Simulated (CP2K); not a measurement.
# A workflow on C2H5BO (SMILES BC1CO1)

Aim: a structure relaxation (GFN2-xTB), then a structure relaxation (GFN2-xTB), then a geometry optimisation (GFN2-xTB), then a structure relaxation (GFN2-xTB), then a geometry optimisation (GFN2-xTB), then a structure relaxation (GFN2-xTB) of C2H5BO. 

The calculation is run with CP2K 2026.2.

4 further runs of the same task are left out: 1 that didn't finish, 3 set aside as unsound or not needed.

## 1. Starting point

C2H5BO: 9 atoms, total charge 0, spin state singlet. SMILES: `BC1CO1`. One bond was lengthened or shortened from a relaxed shape. The run starts from this shape.

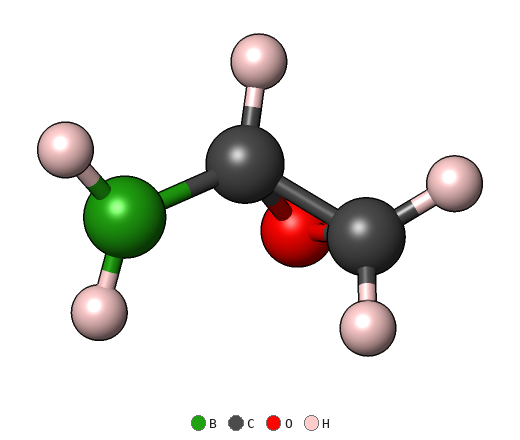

Viewed from a chosen angle; boron green, carbon dark grey, oxygen red, hydrogen pink.

## 2. A structure relaxation at GFN2-xTB (held atoms (5, 1), held value 1.0495 angstrom, restraint k 0.5 a.u.) (run 1)

File calc.inp:

```
&FORCE_EVAL
 METHOD Quickstep
 &DFT
  &QS
   METHOD XTB
   EPS_DEFAULT 1.0E-10
   &XTB
    GFN_TYPE TBLITE
    &TBLITE
     METHOD GFN2
    &END TBLITE
    CHECK_ATOMIC_CHARGES F
   &END XTB
  &END QS
  &POISSON
   PERIODIC NONE
   POISSON_SOLVER ANALYTIC
  &END POISSON
  &SCF
   SCF_GUESS ATOMIC
   EPS_SCF 1.0E-06
   MAX_SCF 150
   ADDED_MOS 8
   &DIAGONALIZATION
    ALGORITHM STANDARD
   &END DIAGONALIZATION
   &MIXING
    METHOD DIRECT_P_MIXING
    ALPHA 0.4
   &END MIXING
   &SMEAR ON
    METHOD FERMI_DIRAC
    ELECTRONIC_TEMPERATURE [K] 300
   &END SMEAR
  &END SCF
  &PRINT
   &MOMENTS
    PERIODIC F
    REFERENCE COM
    MAX_MOMENT 1
   &END MOMENTS
   &MULLIKEN OFF
   &END MULLIKEN
   &HIRSHFELD OFF
   &END HIRSHFELD
  &END PRINT
 &END DFT
 &SUBSYS
  &CELL
   ABC 14.9 15.5 14.7
   PERIODIC NONE
  &END CELL
  &COORD
   B      6.798175     8.313020     6.445836
   C      7.960795     7.469310     7.028756
   C      7.660685     6.300620     7.898786
   O      8.123235     6.119510     6.615886
   H      5.982785     7.829594     5.995404
   H      6.841135     9.475280     6.537566
   H      8.917215     7.942480     7.256126
   H      6.627215     6.024720     8.081826
   H      8.351085     6.071000     8.704596
  &END COORD
  &COLVAR
   &DISTANCE
    ATOMS 5 1
   &END DISTANCE
  &END COLVAR
 &END SUBSYS
&END FORCE_EVAL

&MOTION
 &GEO_OPT
  OPTIMIZER BFGS
  MAX_ITER 100
  MAX_FORCE 0.001
  RMS_FORCE 6.7E-04
 &END GEO_OPT
 &CONSTRAINT
  &COLLECTIVE
   COLVAR 1
   INTERMOLECULAR T
   TARGET [angstrom] 1.0495
   &RESTRAINT
    K 0.5
   &END RESTRAINT
  &END COLLECTIVE
 &END CONSTRAINT
 &PRINT
  &TRAJECTORY
   &EACH
    GEO_OPT 1
   &END EACH
  &END TRAJECTORY
  &FORCES ON
   &EACH
    GEO_OPT 1
   &END EACH
  &END FORCES
  &RESTART OFF
  &END RESTART
  &RESTART_HISTORY OFF
  &END RESTART_HISTORY
 &END PRINT
&END MOTION

&GLOBAL
 PROJECT_NAME calc
 RUN_TYPE GEO_OPT
 PRINT_LEVEL LOW
&END GLOBAL
```

Command:

```bash
OMP_NUM_THREADS=1 cp2k.psmp -i calc.inp > calc.out 2>&1
```

Standard output:

```text
CP2K| version string:                                       CP2K version 2026.2
[...]
 GLOBAL| Method name                                                        CP2K
[...]
 GLOBAL| Run type                                                        GEO_OPT
[...]
                             - Atoms:                                          9
[...]
                             - Spherical basis functions:                     21
[...]
 Number of electrons:                                                         22
[...]
  *** SCF run converged in    17 steps ***
[...]
 ENERGY| Total FORCE_EVAL ( QS ) energy [hartree]            -12.071428822300600
[...]
 OPT| Step number                                                              0
[...]
 OPT| Total energy [hartree]                                      -12.0714288223
[...]
 OPT| Step number                                                              3
[...]
 OPT| Total energy [hartree]                                      -12.0739026321
[...]
 OPT| Step number                                                              4
[...]
 OPT| Total energy [hartree]                                      -12.0739043003
[...]
 ***                    GEOMETRY OPTIMIZATION COMPLETED                      ***
[...]
  *** SCF run converged in     1 steps ***
[...]
  Fermi energy:                                                -0.30992580989074
[...]
 TB_DIPOLE| Moment [Debye]         -0.74298471       1.13862803       1.34541884
 TB_DIPOLE| Derivative [a.u.]       0.00000000       0.00000000       0.00000000
 ENERGY| Total FORCE_EVAL ( QS ) energy [hartree]            -12.073904300275508
[...]
```

Wall time 0.3 s (1 thread of Arm Neoverse V2, shared host).

Steps, from the record of the run:

```
step  energy from the first frame kept (eV)
   1                                 0.0000
   2                                -0.2030
   3                                -0.2033
   4                                -0.2033
   5                                -0.2033
```

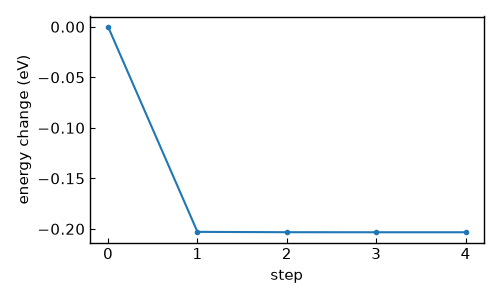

Energy along the run.

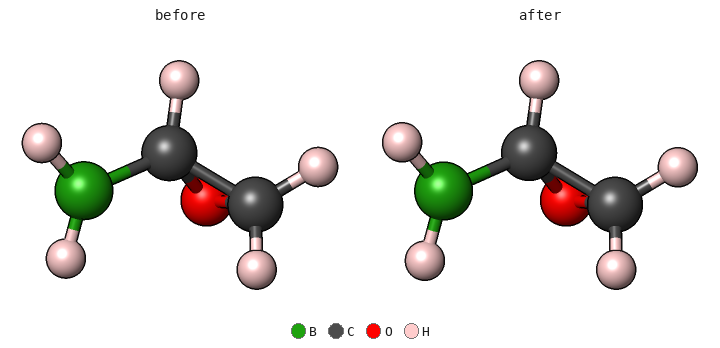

Before and after, at one scale.

After the run. Bond lengths: B1–C2 1.553 Å, C2–C3 1.488 Å, C2–O4 1.421 Å, C3–O4 1.376 Å, B1–H5 1.079 Å, B1–H6 1.169 Å, C2–H7 1.091 Å, C3–H8 1.085 Å, C3–H9 1.086 Å. Some angles: B1–C2–C3 119.5°, B1–C2–O4 119.2°, C3–C2–O4 56.4°, C2–C3–O4 59.4°, C2–O4–C3 64.2°, B1–C2–H7 120.4°, C3–C2–H7 113.3°, O4–C2–H7 111.9°, C2–B1–H5 119.9°, C2–B1–H6 118.0°.

## 3. A geometry optimisation at GFN2-xTB (held atoms (5, 1), held value 1.1078 angstrom, restraint k 0.5 a.u.) (run 2)

File job.inp:

```
&GLOBAL
  PROJECT job
  RUN_TYPE GEO_OPT
  PRINT_LEVEL LOW
&END GLOBAL

&FORCE_EVAL
  METHOD QS
  &DFT
    &QS
      METHOD XTB
      EPS_DEFAULT 1.0E-10
      &XTB
        GFN_TYPE TBLITE
        &TBLITE
          METHOD GFN2
        &END TBLITE
        CHECK_ATOMIC_CHARGES F
      &END XTB
    &END QS
    # cluster boundary conditions
    &POISSON
      PERIODIC NONE
      POISSON_SOLVER ANALYTIC
    &END POISSON
    &SCF
      SCF_GUESS ATOMIC
      EPS_SCF 1.0E-06
      MAX_SCF 150
      ADDED_MOS 8
      &DIAGONALIZATION
        ALGORITHM STANDARD
      &END DIAGONALIZATION
      &MIXING
        METHOD DIRECT_P_MIXING
        ALPHA 0.4
      &END MIXING
      &SMEAR ON
        METHOD FERMI_DIRAC
        ELECTRONIC_TEMPERATURE [K] 300
      &END SMEAR
    &END SCF
    &PRINT
      &MOMENTS
        PERIODIC F
        REFERENCE COM
        MAX_MOMENT 1
      &END MOMENTS
      &MULLIKEN OFF
      &END MULLIKEN
      &HIRSHFELD OFF
      &END HIRSHFELD
    &END PRINT
  &END DFT
  &SUBSYS
    &CELL
      ABC 15 15.5 14.7
      PERIODIC NONE
    &END CELL
    &COORD
      B      6.870822     8.313020     6.458346
      C      8.033442     7.469310     7.041266
      C      7.733332     6.300620     7.911296
      O      8.195882     6.119510     6.628396
      H      6.010138     7.802740     5.982893
      H      6.913782     9.475280     6.550076
      H      8.989863     7.942480     7.268636
      H      6.699862     6.024720     8.094336
      H      8.423732     6.071000     8.717106
    &END COORD
    &COLVAR
      &DISTANCE
        ATOMS 5 1
      &END DISTANCE
    &END COLVAR
  &END SUBSYS
&END FORCE_EVAL

# ionic moves
&MOTION
  &GEO_OPT
    OPTIMIZER BFGS
    MAX_ITER 100
    MAX_FORCE 0.001
    RMS_FORCE 6.7E-04
  &END GEO_OPT
  &CONSTRAINT
    &COLLECTIVE
      COLVAR 1
      INTERMOLECULAR T
      TARGET [angstrom] 1.1078
      &RESTRAINT
        K 0.5
      &END RESTRAINT
    &END COLLECTIVE
  &END CONSTRAINT
  &PRINT
    &TRAJECTORY
      &EACH
        GEO_OPT 1
      &END EACH
    &END TRAJECTORY
    &FORCES ON
      &EACH
        GEO_OPT 1
      &END EACH
    &END FORCES
    &RESTART OFF
    &END RESTART
    &RESTART_HISTORY OFF
    &END RESTART_HISTORY
  &END PRINT
&END MOTION
```

Command:

```bash
OMP_NUM_THREADS=1 cp2k.psmp job.inp > job.out
```

Standard output:

```text
CP2K| version string:                                       CP2K version 2026.2
[...]
 GLOBAL| Method name                                                        CP2K
[...]
 GLOBAL| Run type                                                        GEO_OPT
[...]
                             - Atoms:                                          9
[...]
                             - Spherical basis functions:                     21
[...]
 Number of electrons:                                                         22
[...]
  *** SCF run converged in    17 steps ***
[...]
 ENERGY| Total FORCE_EVAL ( QS ) energy [hartree]            -12.077904242503088
[...]
 OPT| Step number                                                              0
[...]
 OPT| Total energy [hartree]                                      -12.0779042425
[...]
 OPT| Step number                                                              2
[...]
 OPT| Total energy [hartree]                                      -12.0783495692
[...]
 OPT| Step number                                                              3
[...]
 OPT| Total energy [hartree]                                      -12.0783508276
[...]
 ***                    GEOMETRY OPTIMIZATION COMPLETED                      ***
[...]
  *** SCF run converged in     1 steps ***
[...]
  Fermi energy:                                                -0.31026251892764
[...]
 TB_DIPOLE| Moment [Debye]         -0.69337731       1.15323403       1.37484613
 TB_DIPOLE| Derivative [a.u.]       0.00000000       0.00000000       0.00000000
 ENERGY| Total FORCE_EVAL ( QS ) energy [hartree]            -12.078350827639470
[...]
```

Wall time 0.28 s (1 thread of Arm Neoverse V2, shared host).

Step by step:

```
step  energy from the first frame kept (eV)
   1                                 0.0000
   2                                -0.0440
   3                                -0.0440
   4                                -0.0440
```

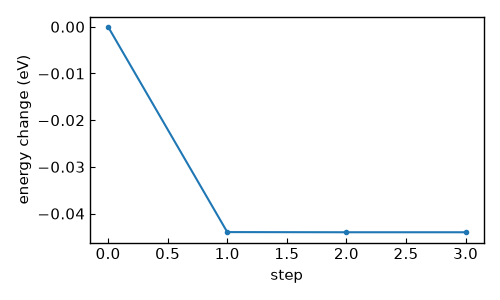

Energy along the run.

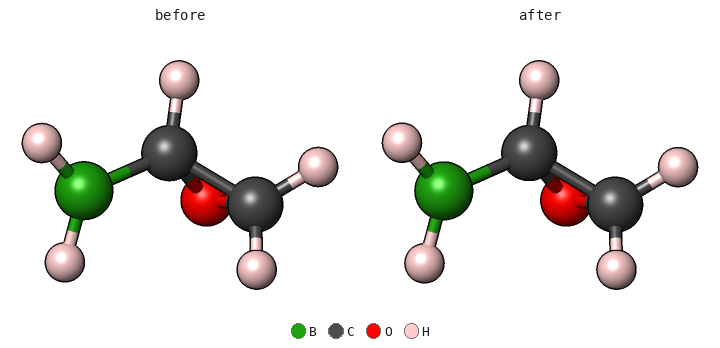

Before and after, at one scale.

After the run. Bond lengths: B1–C2 1.552 Å, C2–C3 1.488 Å, C2–O4 1.421 Å, C3–O4 1.376 Å, B1–H5 1.121 Å, B1–H6 1.168 Å, C2–H7 1.091 Å, C3–H8 1.085 Å, C3–H9 1.086 Å. Some angles: B1–C2–C3 119.6°, B1–C2–O4 119.4°, C3–C2–O4 56.4°, C2–C3–O4 59.4°, C2–O4–C3 64.3°, B1–C2–H7 120.2°, C3–C2–H7 113.3°, O4–C2–H7 111.8°, C2–B1–H5 119.7°, C2–B1–H6 118.5°.

## 4. A structure relaxation at GFN2-xTB (held atoms (5, 1), held value 1.1661 angstrom, restraint k 0.5 a.u.) (run 3)

File molecule.inp:

```
&FORCE_EVAL
    METHOD QUICKSTEP
    &DFT
        # Quickstep
        &QS
            METHOD XTB
            EPS_DEFAULT 1.0E-10
            &XTB
                GFN_TYPE TBLITE
                &TBLITE
                    METHOD GFN2
                &END
                CHECK_ATOMIC_CHARGES F
            &END
        &END
        # isolated system
        &POISSON
            PERIODIC NONE
            POISSON_SOLVER ANALYTIC
        &END
        &SCF
            SCF_GUESS ATOMIC
            EPS_SCF 1.0E-06
            MAX_SCF 150
            ADDED_MOS 8
            &DIAGONALIZATION
                ALGORITHM STANDARD
            &END
            &MIXING
                METHOD DIRECT_P_MIXING
                ALPHA 0.4
            &END
            &SMEAR ON
                METHOD FERMI_DIRAC
                ELECTRONIC_TEMPERATURE [K] 300
            &END
        &END
        &PRINT
            &MOMENTS
                PERIODIC F
                REFERENCE COM
                MAX_MOMENT 1
            &END
            &MULLIKEN OFF
            &END
            &HIRSHFELD OFF
            &END
        &END
    &END
    # atoms, cell and kinds
    &SUBSYS
        # vacuum box
        &CELL
            ABC 15 15.5 14.8
            PERIODIC NONE
        &END
        &COORD
            B      6.893470     8.313020     6.520858
            C      8.056090     7.469310     7.103778
            C      7.755980     6.300620     7.973808
            O      8.218530     6.119510     6.690908
            H      5.987490     7.775886     6.020382
            H      6.936430     9.475280     6.612588
            H      9.012510     7.942480     7.331148
            H      6.722510     6.024720     8.156848
            H      8.446380     6.071000     8.779618
        &END
        &COLVAR
            &DISTANCE
                ATOMS 5 1
            &END
        &END
    &END
&END

# ionic moves
&MOTION
    &GEO_OPT
        OPTIMIZER BFGS
        MAX_ITER 100
        MAX_FORCE 0.001
        RMS_FORCE 6.7E-04
    &END
    &CONSTRAINT
        &COLLECTIVE
            COLVAR 1
            INTERMOLECULAR T
            TARGET [angstrom] 1.1661
            &RESTRAINT
                K 0.5
            &END
        &END
    &END
    &PRINT
        &TRAJECTORY
            &EACH
                GEO_OPT 1
            &END
        &END
        &FORCES ON
            &EACH
                GEO_OPT 1
            &END
        &END
        &RESTART OFF
        &END
        &RESTART_HISTORY OFF
        &END
    &END
&END

&GLOBAL
    PROJECT molecule
    RUN_TYPE GEO_OPT
    PRINT_LEVEL LOW
&END
```

Command:

```bash
OMP_NUM_THREADS=1 cp2k.psmp -i molecule.inp -o molecule.out
```

Standard output:

```text
CP2K| version string:                                       CP2K version 2026.2
[...]
 GLOBAL| Method name                                                        CP2K
[...]
 GLOBAL| Run type                                                        GEO_OPT
[...]
                             - Atoms:                                          9
[...]
                             - Spherical basis functions:                     21
[...]
 Number of electrons:                                                         22
[...]
  *** SCF run converged in    18 steps ***
[...]
 ENERGY| Total FORCE_EVAL ( QS ) energy [hartree]            -12.079678159352369
[...]
 OPT| Step number                                                              0
[...]
 OPT| Total energy [hartree]                                      -12.0796781594
[...]
 OPT| Step number                                                              1
[...]
 OPT| Total energy [hartree]                                      -12.0796782457
[...]
 ***                    GEOMETRY OPTIMIZATION COMPLETED                      ***
[...]
  *** SCF run converged in     1 steps ***
[...]
  Fermi energy:                                                -0.31070097587149
[...]
 TB_DIPOLE| Moment [Debye]         -0.64002389       1.16889063       1.40666618
 TB_DIPOLE| Derivative [a.u.]       0.00000000       0.00000000       0.00000000
 ENERGY| Total FORCE_EVAL ( QS ) energy [hartree]            -12.079678245722789
[...]
```

Run time: 0.26 s. Hardware: 1 thread of Arm Neoverse V2, shared host.

## 5. A structure relaxation at GFN2-xTB (held atoms (5, 1), held value 1.2244 angstrom, restraint k 0.5 a.u.) (run 4)

job.inp, as its differences from that of step 3:

```diff
@@ -7,4 +7,6 @@
 &FORCE_EVAL
-  METHOD QS
+  METHOD Quickstep
   &DFT
+    CHARGE 0
+    MULTIPLICITY 1
     &QS
@@ -20,3 +22,3 @@
     &END QS
-    # cluster boundary conditions
+    ! isolated system
     &POISSON
@@ -25,2 +27,3 @@
     &END POISSON
+    ! SCF settings
     &SCF
@@ -54,5 +57,6 @@
   &END DFT
+  ! atoms, cell and kinds
   &SUBSYS
     &CELL
-      ABC 15 15.5 14.7
+      ABC [angstrom] 15.1 15.5 14.8
       PERIODIC NONE
@@ -60,11 +64,11 @@
     &COORD
-      B      6.870822     8.313020     6.458346
-      C      8.033442     7.469310     7.041266
-      C      7.733332     6.300620     7.911296
-      O      8.195882     6.119510     6.628396
-      H      6.010138     7.802740     5.982893
-      H      6.913782     9.475280     6.550076
-      H      8.989863     7.942480     7.268636
-      H      6.699862     6.024720     8.094336
-      H      8.423732     6.071000     8.717106
+      B      6.966118     8.313020     6.533368
+      C      8.128738     7.469310     7.116288
+      C      7.828628     6.300620     7.986318
+      O      8.291178     6.119510     6.703418
+      H      6.014842     7.749031     6.007872
+      H      7.009078     9.475280     6.625098
+      H      9.085158     7.942480     7.343658
+      H      6.795158     6.024720     8.169358
+      H      8.519028     6.071000     8.792128
     &END COORD
@@ -78,3 +82,2 @@
 
-# ionic moves
 &MOTION
@@ -90,3 +93,3 @@
       INTERMOLECULAR T
-      TARGET [angstrom] 1.1078
+      TARGET [angstrom] 1.2244
       &RESTRAINT
```

Command:

```bash
OMP_NUM_THREADS=1 cp2k.psmp -i job.inp -o job.out
```

Standard output:

```text
CP2K| version string:                                       CP2K version 2026.2
[...]
 GLOBAL| Method name                                                        CP2K
[...]
 GLOBAL| Run type                                                        GEO_OPT
[...]
                             - Atoms:                                          9
[...]
                             - Spherical basis functions:                     21
[...]
 Number of electrons:                                                         22
[...]
  *** SCF run converged in    18 steps ***
[...]
 ENERGY| Total FORCE_EVAL ( QS ) energy [hartree]            -12.078312579343018
[...]
 OPT| Step number                                                              0
[...]
 OPT| Total energy [hartree]                                      -12.0783125793
[...]
 OPT| Step number                                                              2
[...]
 OPT| Total energy [hartree]                                      -12.0785505313
[...]
 OPT| Step number                                                              3
[...]
 OPT| Total energy [hartree]                                      -12.0785518392
[...]
 ***                    GEOMETRY OPTIMIZATION COMPLETED                      ***
[...]
  *** SCF run converged in     1 steps ***
[...]
  Fermi energy:                                                -0.31122427017599
[...]
 TB_DIPOLE| Moment [Debye]         -0.58146453       1.18520517       1.44193212
 TB_DIPOLE| Derivative [a.u.]       0.00000000       0.00000000       0.00000000
 ENERGY| Total FORCE_EVAL ( QS ) energy [hartree]            -12.078551839232814
[...]
```

Wall time 0.3 s (1 thread of Arm Neoverse V2, shared host).

Steps, from the record of the run:

```
step  energy from the first frame kept (eV)
   1                                 0.0000
   2                                -0.0406
   3                                -0.0406
   4                                -0.0406
```

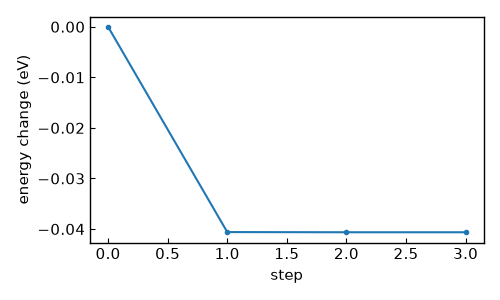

Energy along the run.

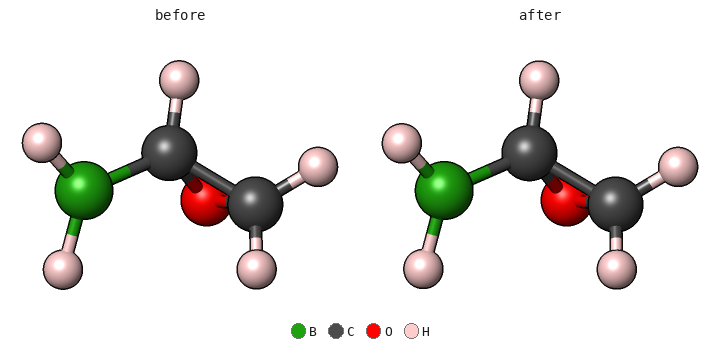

Before and after, at one scale.

After the run. Bond lengths: B1–C2 1.549 Å, C2–C3 1.488 Å, C2–O4 1.420 Å, C3–O4 1.376 Å, B1–H5 1.214 Å, B1–H6 1.165 Å, C2–H7 1.091 Å, C3–H8 1.085 Å, C3–H9 1.086 Å. Some angles: B1–C2–C3 119.8°, B1–C2–O4 119.8°, C3–C2–O4 56.4°, C2–C3–O4 59.3°, C2–O4–C3 64.3°, B1–C2–H7 119.8°, C3–C2–H7 113.3°, O4–C2–H7 111.9°, C2–B1–H5 119.4°, C2–B1–H6 119.5°.

[end of part 1 of 2]
